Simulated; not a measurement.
# The band structure of 2H-MoS₂ bilayer, 2H (AA')

2H-MoS₂ bilayer, 2H (AA'), a = 3.152 Å in the plane. The bands below were calculated with the PBE functional (a plane-wave cutoff of 420 eV and 18 × 18 × 1 k-points). Zero is the top of the valence band.

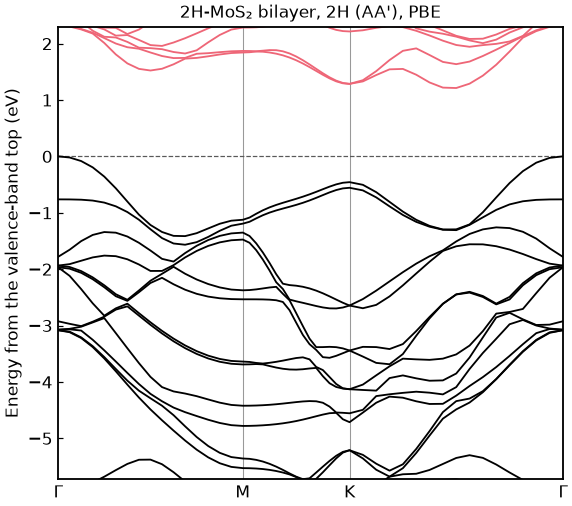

**Where on the path is the highest filled state?** At Γ.

**Where does the lowest empty state lie?** Between K and Γ (about 50 % of the way from K).

**Is the gap on this path direct, and how large is it?** Indirect, 1.21 eV; the smallest vertical gap is 1.74 eV.

Gaps from PBE tend to fall short of measured ones, often by a third or more. Spin–orbit coupling isn't included.

Measured cost: 26 s on 4 threads of Arm Neoverse V1, shared host (SCF, bands and DOS, PBE-D3(BJ), MoS2, 6 atoms, k-mesh 18×18×1, cutoff 420 eV).
